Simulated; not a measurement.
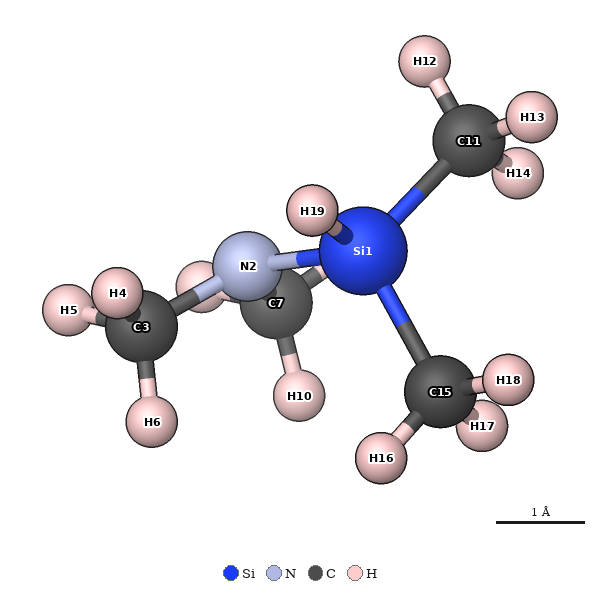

*The starting structure (ball-and-stick view, seen at a tilt; atoms are numbered from 1 in the order of the input).*

Bond lengths as drawn: C–H 1.08 to 1.10 Å, C–N 1.47 Å, C–Si 1.86 Å, H–Si 1.42 Å and N–Si 1.75 Å.

**Molecular dynamics of C4H13NSi (part 1 of 4)**

System: C4H13NSi.
Method: RHF/STO-3G.

It belongs to a series of runs on one base structure; here: dynamics from the start. Figures and captions count atoms from 1; the log counts them from 0 in places.

Log
```
Engine: dft, x86_64-unknown-linux-gnu
Functional definition: HF
  exchange = exact_x
  correlation = 0
690 factors; integrals over basis functions are off by at most 1.3e-5 eV
mean field evaluation 1: about -13511.6364 eV, gradient 1.9e1 eV
mean field evaluation 2: about -13511.8804 eV, gradient 1.9e1 eV
mean field evaluation 4: about -13513.1823 eV, gradient 1.5e0 eV
mean field evaluation 8: about -13513.1914 eV, gradient 8.9e-6 eV
mean field -13513.19137920 eV, -496.6006236153 hartree, gradient 4.6e-5 eV, S^2 0.000000; 0 other end points of the search recorded, 0 dependent functions left out
the calculation of the forces begins
reference -13513.19137920 eV, -496.6006236153 hartree; 29, 29 occupied and 18, 18 virtual orbitals, 690 factors
md step     0: t =     0.00 fs  T =  1000.0 K  F+E_penalty+E_count = -13513.19137920 eV  E_kin = 2.197420 eV  conserved = -13510.99395921 eV  (26 SCF iters)
these checks for a lower state are left out or cut short: starts, cluster_reference, orbital_swaps, neighbouring_geometries, increment
690 factors; integrals over basis functions are off by at most 1.3e-5 eV
mean field evaluation 16: about -13513.1118 eV, gradient 9.8e-6 eV
mean field -13513.11176543 eV, -496.5976978633 hartree, gradient 9.8e-6 eV, S^2 0.000000; 0 other end points of the search recorded, 0 dependent functions left out
the calculation of the forces begins
reference -13513.11176543 eV, -496.5976978633 hartree; 29, 29 occupied and 18, 18 virtual orbitals, 690 factors
md step     1: t =     0.50 fs  T =   964.6 K  F+E_penalty+E_count = -13513.11176543 eV  E_kin = 2.119524 eV  conserved = -13510.99225343 eV  (24 SCF iters)
[... from here on the SCF iterations and repeated set-up lines of each step are left out, up to the last step ...]
md step     2: t =     1.00 fs  T =   869.8 K  F+E_penalty+E_count = -13512.89862036 eV  E_kin = 1.911258 eV  conserved = -13510.98749100 eV  (24 SCF iters)
md step     3: t =     1.50 fs  T =   748.4 K  F+E_penalty+E_count = -13512.62581759 eV  E_kin = 1.644550 eV  conserved = -13510.98178994 eV  (23 SCF iters)
md step     4: t =     2.00 fs  T =   639.1 K  F+E_penalty+E_count = -13512.38112068 eV  E_kin = 1.404446 eV  conserved = -13510.97800783 eV  (23 SCF iters)
md step     5: t =     2.50 fs  T =   567.9 K  F+E_penalty+E_count = -13512.22312898 eV  E_kin = 1.247912 eV  conserved = -13510.97784923 eV  (23 SCF iters)
md step     6: t =     3.00 fs  T =   536.8 K  F+E_penalty+E_count = -13512.15570353 eV  E_kin = 1.179567 eV  conserved = -13510.98061459 eV  (23 SCF iters)
md step     7: t =     3.50 fs  T =   528.1 K  F+E_penalty+E_count = -13512.13751849 eV  E_kin = 1.160429 eV  conserved = -13510.98403121 eV  (24 SCF iters)
md step     8: t =     4.00 fs  T =   518.5 K  F+E_penalty+E_count = -13512.11544917 eV  E_kin = 1.139390 eV  conserved = -13510.98611137 eV  (24 SCF iters)
md step     9: t =     4.50 fs  T =   492.8 K  F+E_penalty+E_count = -13512.05529817 eV  E_kin = 1.082911 eV  conserved = -13510.98613166 eV  (24 SCF iters)
md step    10: t =     5.00 fs  T =   449.6 K  F+E_penalty+E_count = -13511.95448946 eV  E_kin = 0.987960 eV  conserved = -13510.98438972 eV  (24 SCF iters)
md step    11: t =     5.50 fs  T =   400.2 K  F+E_penalty+E_count = -13511.83873085 eV  E_kin = 0.879336 eV  conserved = -13510.98163018 eV  (24 SCF iters)
md step    12: t =     6.00 fs  T =   363.4 K  F+E_penalty+E_count = -13511.75054493 eV  E_kin = 0.798580 eV  conserved = -13510.97878607 eV  (24 SCF iters)
md step    13: t =     6.50 fs  T =   359.0 K  F+E_penalty+E_count = -13511.73402822 eV  E_kin = 0.788893 eV  conserved = -13510.97695934 eV  (23 SCF iters)
md step    14: t =     7.00 fs  T =   399.4 K  F+E_penalty+E_count = -13511.81714744 eV  E_kin = 0.877742 eV  conserved = -13510.97719134 eV  (24 SCF iters)
md step    15: t =     7.50 fs  T =   483.0 K  F+E_penalty+E_count = -13511.99567660 eV  E_kin = 1.061310 eV  conserved = -13510.97986447 eV  (24 SCF iters)
md step    16: t =     8.00 fs  T =   591.2 K  F+E_penalty+E_count = -13512.22763586 eV  E_kin = 1.299138 eV  conserved = -13510.98420390 eV  (24 SCF iters)
md step    17: t =     8.50 fs  T =   694.2 K  F+E_penalty+E_count = -13512.44524162 eV  E_kin = 1.525481 eV  conserved = -13510.98847709 eV  (24 SCF iters)
md step    18: t =     9.00 fs  T =   762.1 K  F+E_penalty+E_count = -13512.58136465 eV  E_kin = 1.674697 eV  conserved = -13510.99082600 eV  (24 SCF iters)
md step    19: t =     9.50 fs  T =   777.8 K  F+E_penalty+E_count = -13512.59814442 eV  E_kin = 1.709061 eV  conserved = -13510.99017164 eV  (24 SCF iters)
md step    20: t =    10.00 fs  T =   744.2 K  F+E_penalty+E_count = -13512.50381000 eV  E_kin = 1.635401 eV  conserved = -13510.98678640 eV  (24 SCF iters)
md step    21: t =    10.50 fs  T =   683.3 K  F+E_penalty+E_count = -13512.34868801 eV  E_kin = 1.501548 eV  conserved = -13510.98230630 eV  (46 SCF iters)
md step    22: t =    11.00 fs  T =   624.6 K  F+E_penalty+E_count = -13512.20039619 eV  E_kin = 1.372599 eV  conserved = -13510.97896568 eV  (23 SCF iters)
md step    23: t =    11.50 fs  T =   590.9 K  F+E_penalty+E_count = -13512.11000405 eV  E_kin = 1.298429 eV  conserved = -13510.97827473 eV  (23 SCF iters)
md step    24: t =    12.00 fs  T =   587.6 K  F+E_penalty+E_count = -13512.08884736 eV  E_kin = 1.291218 eV  conserved = -13510.98006523 eV  (23 SCF iters)
md step    25: t =    12.50 fs  T =   603.5 K  F+E_penalty+E_count = -13512.11001079 eV  E_kin = 1.326218 eV  conserved = -13510.98280798 eV  (24 SCF iters)
md step    26: t =    13.00 fs  T =   619.9 K  F+E_penalty+E_count = -13512.13041539 eV  E_kin = 1.362250 eV  conserved = -13510.98485205 eV  (24 SCF iters)
md step    27: t =    13.50 fs  T =   621.6 K  F+E_penalty+E_count = -13512.11601791 eV  E_kin = 1.365886 eV  conserved = -13510.98534730 eV  (24 SCF iters)
md step    28: t =    14.00 fs  T =   603.4 K  F+E_penalty+E_count = -13512.05606541 eV  E_kin = 1.325814 eV  conserved = -13510.98429865 eV  (24 SCF iters)
md step    29: t =    14.50 fs  T =   571.1 K  F+E_penalty+E_count = -13511.96442596 eV  E_kin = 1.254860 eV  conserved = -13510.98218808 eV  (24 SCF iters)
md step    30: t =    15.00 fs  T =   538.8 K  F+E_penalty+E_count = -13511.87291283 eV  E_kin = 1.183957 eV  conserved = -13510.97962665 eV  (24 SCF iters)
md step    31: t =    15.50 fs  T =   524.2 K  F+E_penalty+E_count = -13511.82092271 eV  E_kin = 1.151889 eV  conserved = -13510.97746504 eV  (23 SCF iters)
md step    32: t =    16.00 fs  T =   542.3 K  F+E_penalty+E_count = -13511.84169864 eV  E_kin = 1.191702 eV  conserved = -13510.97669119 eV  (23 SCF iters)
md step    33: t =    16.50 fs  T =   598.5 K  F+E_penalty+E_count = -13511.94665367 eV  E_kin = 1.315205 eV  conserved = -13510.97806279 eV  (23 SCF iters)
md step    34: t =    17.00 fs  T =   683.3 K  F+E_penalty+E_count = -13512.11379417 eV  E_kin = 1.501580 eV  conserved = -13510.98146840 eV  (23 SCF iters)
md step    35: t =    17.50 fs  T =   773.2 K  F+E_penalty+E_count = -13512.28960678 eV  E_kin = 1.698987 eV  conserved = -13510.98564822 eV  (23 SCF iters)
md step    36: t =    18.00 fs  T =   838.7 K  F+E_penalty+E_count = -13512.40832363 eV  E_kin = 1.842951 eV  conserved = -13510.98870452 eV  (24 SCF iters)
md step    37: t =    18.50 fs  T =   857.6 K  F+E_penalty+E_count = -13512.42097089 eV  E_kin = 1.884500 eV  conserved = -13510.98913061 eV  (24 SCF iters)
md step    38: t =    19.00 fs  T =   825.1 K  F+E_penalty+E_count = -13512.31871749 eV  E_kin = 1.813127 eV  conserved = -13510.98677612 eV  (23 SCF iters)
md step    39: t =    19.50 fs  T =   755.8 K  F+E_penalty+E_count = -13512.13623736 eV  E_kin = 1.660861 eV  conserved = -13510.98282898 eV  (23 SCF iters)
md step    40: t =    20.00 fs  T =   675.5 K  F+E_penalty+E_count = -13511.93290199 eV  E_kin = 1.484329 eV  conserved = -13510.97939704 eV  (23 SCF iters)
md step    41: t =    20.50 fs  T =   607.8 K  F+E_penalty+E_count = -13511.76198467 eV  E_kin = 1.335647 eV  conserved = -13510.97783568 eV  (23 SCF iters)
md step    42: t =    21.00 fs  T =   564.3 K  F+E_penalty+E_count = -13511.64809646 eV  E_kin = 1.239931 eV  conserved = -13510.97835049 eV  (23 SCF iters)
md step    43: t =    21.50 fs  T =   542.1 K  F+E_penalty+E_count = -13511.58354073 eV  E_kin = 1.191261 eV  conserved = -13510.97994698 eV  (23 SCF iters)
md step    44: t =    22.00 fs  T =   530.5 K  F+E_penalty+E_count = -13511.54261850 eV  E_kin = 1.165757 eV  conserved = -13510.98132258 eV  (23 SCF iters)
md step    45: t =    22.50 fs  T =   519.0 K  F+E_penalty+E_count = -13511.50148277 eV  E_kin = 1.140563 eV  conserved = -13510.98164723 eV  (23 SCF iters)
md step    46: t =    23.00 fs  T =   503.9 K  F+E_penalty+E_count = -13511.45173942 eV  E_kin = 1.107361 eV  conserved = -13510.98078718 eV  (24 SCF iters)
md step    47: t =    23.50 fs  T =   489.7 K  F+E_penalty+E_count = -13511.40363850 eV  E_kin = 1.076007 eV  conserved = -13510.97909698 eV  (24 SCF iters)
md step    48: t =    24.00 fs  T =   487.0 K  F+E_penalty+E_count = -13511.38120954 eV  E_kin = 1.070134 eV  conserved = -13510.97716454 eV  (24 SCF iters)
md step    49: t =    24.50 fs  T =   508.8 K  F+E_penalty+E_count = -13511.41295509 eV  E_kin = 1.118026 eV  conserved = -13510.97573094 eV  (24 SCF iters)
md step    50: t =    25.00 fs  T =   564.7 K  F+E_penalty+E_count = -13511.51997221 eV  E_kin = 1.240792 eV  conserved = -13510.97558479 eV  (24 SCF iters)
md step    51: t =    25.50 fs  T =   655.3 K  F+E_penalty+E_count = -13511.70340972 eV  E_kin = 1.439860 eV  conserved = -13510.97729470 eV  (24 SCF iters)
md step    52: t =    26.00 fs  T =   768.4 K  F+E_penalty+E_count = -13511.93591884 eV  E_kin = 1.688570 eV  conserved = -13510.98071382 eV  (23 SCF iters)
md step    53: t =    26.50 fs  T =   880.5 K  F+E_penalty+E_count = -13512.16434305 eV  E_kin = 1.934815 eV  conserved = -13510.98469732 eV  (23 SCF iters)
md step    54: t =    27.00 fs  T =   964.0 K  F+E_penalty+E_count = -13512.32751699 eV  E_kin = 2.118399 eV  conserved = -13510.98744663 eV  (23 SCF iters)
md step    55: t =    27.50 fs  T =  1000.1 K  F+E_penalty+E_count = -13512.38356616 eV  E_kin = 2.197602 eV  conserved = -13510.98752000 eV  (23 SCF iters)
md step    56: t =    28.00 fs  T =   987.5 K  F+E_penalty+E_count = -13512.33125907 eV  E_kin = 2.169906 eV  conserved = -13510.98497259 eV  (23 SCF iters)
md step    57: t =    28.50 fs  T =   942.5 K  F+E_penalty+E_count = -13512.20884692 eV  E_kin = 2.071122 eV  conserved = -13510.98149847 eV  (23 SCF iters)
md step    58: t =    29.00 fs  T =   888.2 K  F+E_penalty+E_count = -13512.06892936 eV  E_kin = 1.951768 eV  conserved = -13510.97904376 eV  (23 SCF iters)
md step    59: t =    29.50 fs  T =   841.4 K  F+E_penalty+E_count = -13511.94915139 eV  E_kin = 1.849007 eV  conserved = -13510.97838175 eV  (23 SCF iters)
md step    60: t =    30.00 fs  T =   807.1 K  F+E_penalty+E_count = -13511.85933997 eV  E_kin = 1.773500 eV  conserved = -13510.97911828 eV  (23 SCF iters)
md step    61: t =    30.50 fs  T =   779.8 K  F+E_penalty+E_count = -13511.78665055 eV  E_kin = 1.713653 eV  conserved = -13510.98035845 eV  (45 SCF iters)
md step    62: t =    31.00 fs  T =   750.4 K  F+E_penalty+E_count = -13511.70943750 eV  E_kin = 1.648895 eV  conserved = -13510.98120699 eV  (23 SCF iters)
md step    63: t =    31.50 fs  T =   711.6 K  F+E_penalty+E_count = -13511.61152551 eV  E_kin = 1.563600 eV  conserved = -13510.98113789 eV  (23 SCF iters)
md step    64: t =    32.00 fs  T =   662.5 K  F+E_penalty+E_count = -13511.49098970 eV  E_kin = 1.455842 eV  conserved = -13510.98010524 eV  (24 SCF iters)
md step    65: t =    32.50 fs  T =   609.4 K  F+E_penalty+E_count = -13511.36155345 eV  E_kin = 1.339068 eV  conserved = -13510.97837521 eV  (24 SCF iters)
md step    66: t =    33.00 fs  T =   563.6 K  F+E_penalty+E_count = -13511.24873716 eV  E_kin = 1.238515 eV  conserved = -13510.97635130 eV  (24 SCF iters)
md step    67: t =    33.50 fs  T =   539.2 K  F+E_penalty+E_count = -13511.18331270 eV  E_kin = 1.184744 eV  conserved = -13510.97455053 eV  (23 SCF iters)
md step    68: t =    34.00 fs  T =   548.4 K  F+E_penalty+E_count = -13511.19268685 eV  E_kin = 1.205013 eV  conserved = -13510.97364043 eV  (23 SCF iters)
md step    69: t =    34.50 fs  T =   597.3 K  F+E_penalty+E_count = -13511.29015798 eV  E_kin = 1.312615 eV  conserved = -13510.97430269 eV  (23 SCF iters)
md step    70: t =    35.00 fs  T =   681.1 K  F+E_penalty+E_count = -13511.46452825 eV  E_kin = 1.496748 eV  conserved = -13510.97681394 eV  (23 SCF iters)
md step    71: t =    35.50 fs  T =   782.3 K  F+E_penalty+E_count = -13511.67637183 eV  E_kin = 1.718980 eV  conserved = -13510.98059071 eV  (22 SCF iters)
md step    72: t =    36.00 fs  T =   874.9 K  F+E_penalty+E_count = -13511.86750943 eV  E_kin = 1.922527 eV  conserved = -13510.98415339 eV  (22 SCF iters)
md step    73: t =    36.50 fs  T =   935.0 K  F+E_penalty+E_count = -13511.98394892 eV  E_kin = 2.054618 eV  conserved = -13510.98568567 eV  (22 SCF iters)
md step    74: t =    37.00 fs  T =   952.1 K  F+E_penalty+E_count = -13512.00259378 eV  E_kin = 2.092071 eV  conserved = -13510.98440943 eV  (24 SCF iters)
md step    75: t =    37.50 fs  T =   934.1 K  F+E_penalty+E_count = -13511.94297994 eV  E_kin = 2.052698 eV  conserved = -13510.98130180 eV  (24 SCF iters)
md step    76: t =    38.00 fs  T =   901.5 K  F+E_penalty+E_count = -13511.85209276 eV  E_kin = 1.980874 eV  conserved = -13510.97860117 eV  (23 SCF iters)
md step    77: t =    38.50 fs  T =   872.6 K  F+E_penalty+E_count = -13511.77207476 eV  E_kin = 1.917400 eV  conserved = -13510.97767410 eV  (23 SCF iters)
md step    78: t =    39.00 fs  T =   855.0 K  F+E_penalty+E_count = -13511.71902374 eV  E_kin = 1.878903 eV  conserved = -13510.97822747 eV  (23 SCF iters)
md step    79: t =    39.50 fs  T =   846.0 K  F+E_penalty+E_count = -13511.68534702 eV  E_kin = 1.859054 eV  conserved = -13510.97923852 eV  (23 SCF iters)
md step    80: t =    40.00 fs  T =   838.3 K  F+E_penalty+E_count = -13511.65440730 eV  E_kin = 1.842147 eV  conserved = -13510.97990350 eV  (23 SCF iters)
md step    81: t =    40.50 fs  T =   826.3 K  F+E_penalty+E_count = -13511.61345249 eV  E_kin = 1.815772 eV  conserved = -13510.97989063 eV  (23 SCF iters)
md step    82: t =    41.00 fs  T =   808.8 K  F+E_penalty+E_count = -13511.55982969 eV  E_kin = 1.777213 eV  conserved = -13510.97921696 eV  (23 SCF iters)
md step    83: t =    41.50 fs  T =   789.3 K  F+E_penalty+E_count = -13511.50157833 eV  E_kin = 1.734321 eV  conserved = -13510.97805084 eV  (22 SCF iters)
md step    84: t =    42.00 fs  T =   775.2 K  F+E_penalty+E_count = -13511.45513169 eV  E_kin = 1.703377 eV  conserved = -13510.97662012 eV  (22 SCF iters)
md step    85: t =    42.50 fs  T =   776.0 K  F+E_penalty+E_count = -13511.44154552 eV  E_kin = 1.705302 eV  conserved = -13510.97527285 eV  (23 SCF iters)
md step    86: t =    43.00 fs  T =   800.8 K  F+E_penalty+E_count = -13511.48068115 eV  E_kin = 1.759790 eV  conserved = -13510.97453615 eV  (23 SCF iters)
md step    87: t =    43.50 fs  T =   854.1 K  F+E_penalty+E_count = -13511.58273894 eV  E_kin = 1.876886 eV  conserved = -13510.97501467 eV  (23 SCF iters)
md step    88: t =    44.00 fs  T =   931.9 K  F+E_penalty+E_count = -13511.73896888 eV  E_kin = 2.047882 eV  conserved = -13510.97706463 eV  (24 SCF iters)
md step    89: t =    44.50 fs  T =  1019.6 K  F+E_penalty+E_count = -13511.91657047 eV  E_kin = 2.240402 eV  conserved = -13510.98040235 eV  (24 SCF iters)
md step    90: t =    45.00 fs  T =  1093.8 K  F+E_penalty+E_count = -13512.06371871 eV  E_kin = 2.403500 eV  conserved = -13510.98386603 eV  (24 SCF iters)
md step    91: t =    45.50 fs  T =  1131.1 K  F+E_penalty+E_count = -13512.12781137 eV  E_kin = 2.485600 eV  conserved = -13510.98572634 eV  (23 SCF iters)
md step    92: t =    46.00 fs  T =  1119.6 K  F+E_penalty+E_count = -13512.08190648 eV  E_kin = 2.460178 eV  conserved = -13510.98467648 eV  (23 SCF iters)
md step    93: t =    46.50 fs  T =  1066.2 K  F+E_penalty+E_count = -13511.94296193 eV  E_kin = 2.342842 eV  conserved = -13510.98134415 eV  (23 SCF iters)
md step    94: t =    47.00 fs  T =   992.7 K  F+E_penalty+E_count = -13511.76156971 eV  E_kin = 2.181451 eV  conserved = -13510.97815563 eV  (23 SCF iters)
md step    95: t =    47.50 fs  T =   920.8 K  F+E_penalty+E_count = -13511.58670540 eV  E_kin = 2.023286 eV  conserved = -13510.97690277 eV  (23 SCF iters)
md step    96: t =    48.00 fs  T =   860.1 K  F+E_penalty+E_count = -13511.43927019 eV  E_kin = 1.890036 eV  conserved = -13510.97711082 eV  (23 SCF iters)
md step    97: t =    48.50 fs  T =   810.0 K  F+E_penalty+E_count = -13511.31598995 eV  E_kin = 1.779912 eV  conserved = -13510.97761379 eV  (22 SCF iters)
md step    98: t =    49.00 fs  T =   766.0 K  F+E_penalty+E_count = -13511.20635944 eV  E_kin = 1.683266 eV  conserved = -13510.97778596 eV  (22 SCF iters)
md step    99: t =    49.50 fs  T =   725.2 K  F+E_penalty+E_count = -13511.10354955 eV  E_kin = 1.593535 eV  conserved = -13510.97750082 eV  (22 SCF iters)
md step   100: t =    50.00 fs  T =   687.6 K  F+E_penalty+E_count = -13511.00774224 eV  E_kin = 1.510935 eV  conserved = -13510.97682143 eV  (23 SCF iters)
md step   101: t =    50.50 fs  T =   656.3 K  F+E_penalty+E_count = -13510.92578579 eV  E_kin = 1.442225 eV  conserved = -13510.97594921 eV  (39 SCF iters)
md step   102: t =    51.00 fs  T =   636.4 K  F+E_penalty+E_count = -13510.86865567 eV  E_kin = 1.398402 eV  conserved = -13510.97503543 eV  (24 SCF iters)
md step   103: t =    51.50 fs  T =   633.4 K  F+E_penalty+E_count = -13510.84862728 eV  E_kin = 1.391868 eV  conserved = -13510.97422828 eV  (25 SCF iters)
md step   104: t =    52.00 fs  T =   652.7 K  F+E_penalty+E_count = -13510.87698479 eV  E_kin = 1.434186 eV  conserved = -13510.97363708 eV  (24 SCF iters)
md step   105: t =    52.50 fs  T =   698.2 K  F+E_penalty+E_count = -13510.96217411 eV  E_kin = 1.534144 eV  conserved = -13510.97341552 eV  (24 SCF iters)
md step   106: t =    53.00 fs  T =   771.3 K  F+E_penalty+E_count = -13511.10701508 eV  E_kin = 1.694809 eV  conserved = -13510.97386175 eV  (24 SCF iters)
```

Time and hardware: the run behind this (19 atoms in its input) took 6.8 min of wall time on one thread of Intel Xeon Platinum 8259CL (Skylake/Cascade Lake), with a peak memory of 0.12 GiB. The command was `dft run input.yaml --threads 1 --pin off --max-ram 2048MiB --backend cpu --events-out ev --progress --plain --runs-dir out`. The host was shared, so the time is rough. The program was a development build.
